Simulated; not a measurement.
# C$_{2}$H$_{9}$FSi$_{2}$ (SMILES C[SiH2]C[SiH2]F): what the fields show

```yaml
atoms:
  - { symbol: C, position_ang: [-0.8402, 0.5837, 2.2026] }
  - { symbol: Si, position_ang: [0.4091, 0.2867, 0.8446] }
  - { symbol: C, position_ang: [-0.4270, -0.2659, -0.7441] }
  - { symbol: Si, position_ang: [0.7179, -0.5859, -2.1621] }
  - { symbol: F, position_ang: [-0.1207, -1.0500, -3.4495] }
  - { symbol: H, position_ang: [-0.3448, 0.9038, 3.1221] }
  - { symbol: H, position_ang: [-1.4022, -0.3278, 2.4202] }
  - { symbol: H, position_ang: [-1.5520, 1.3605, 1.9132] }
  - { symbol: H, position_ang: [1.3826, -0.7582, 1.2697] }
  - { symbol: H, position_ang: [1.1777, 1.5355, 0.5798] }
  - { symbol: H, position_ang: [-1.1481, 0.5041, -1.0420] }
  - { symbol: H, position_ang: [-0.9939, -1.1809, -0.5370] }
  - { symbol: H, position_ang: [1.6716, -1.6781, -1.8459] }
  - { symbol: H, position_ang: [1.4569, 0.6434, -2.5429] }
```

Geometry: PBE0-D4/def2-TZVP.

These are results of RKS PBE0-D4/def2-TZVPP, not measurements.

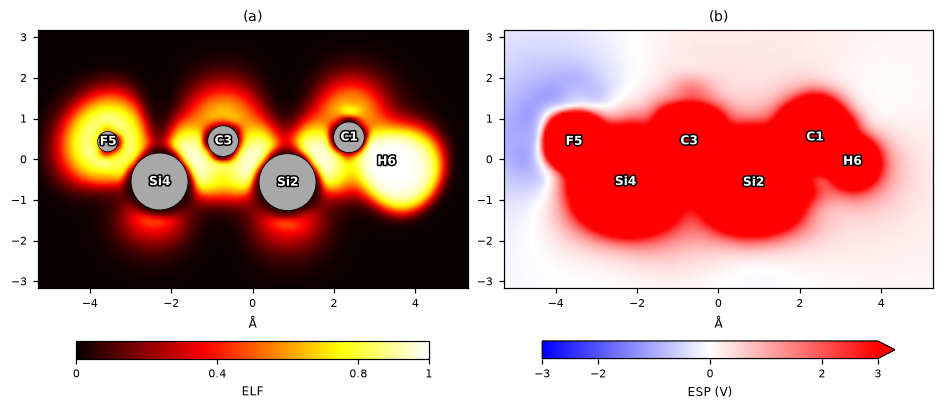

Figure 1. (a) ELF; (b) electrostatic potential on the plane of atoms Si2, C1 and H6. Grey discs cover the atomic cores in the ELF map.

> What does the map show?

- Atoms in the plane: C, Si, F and H.
- Si–F (1.61 Å): the ELF peaks at about 0.85 in the valence shell of F, 0.6 Å from its nucleus, and is about 0.55 at the midpoint.
- C–Si (1.85 Å): the ELF peaks at about 0.95 between the atoms (a shared electron pair).
- C–H (1.09 Å): the ELF climbs to about 1 towards the hydrogen, as it does in any bond to H; an ordinary covalent bond to hydrogen.
- The ELF also peaks beside F5, away from the bonds: lone-pair regions.
- In this plane, outside the dense part of the molecule, the potential is most negative (−1.1 V) near F5.

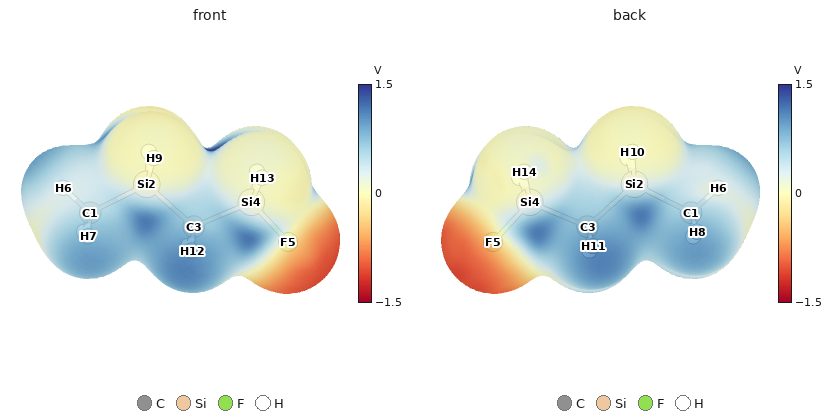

Figure 2. The electrostatic potential painted on the density surface at 0.002 e/bohr³, seen from the front and from behind; the colour scale runs from red (negative) to blue (positive).

> Where is the surface potential most negative and most positive?

The most negative region (about −1.1 V, or −25 kcal/mol for a unit charge) lies over F5, the most positive (about +1.4 V, or +32 kcal/mol for a unit charge) over Si2 and Si4.

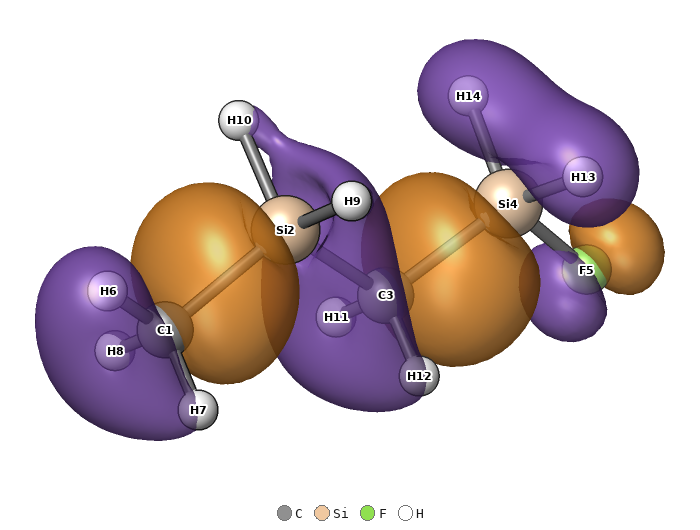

Figure 3. The HOMO at ±0.08 Å⁻³ᐟ² (orange and purple are the two phases), seen at a tilt.

> Where does this orbital lie, and at what energy?

Its weight (Hirshfeld) is mainly on C3 (about 25 %), C1 (about 20 %), Si4 (about 15 %) and Si2 (about 15 %). Its energy is −8.74 eV.

Time and hardware: the PBE0-D4/def2-TZVPP single point behind this (14 atoms in its input) took 3.4 s of wall time on 4 threads of Intel Xeon Platinum 8488C. Launch command: `dft run in.yaml --threads 4 --pin off --events-out ev --progress --plain --max-ram 10444MiB`. The host was shared, so the time is rough. The program was a development build.
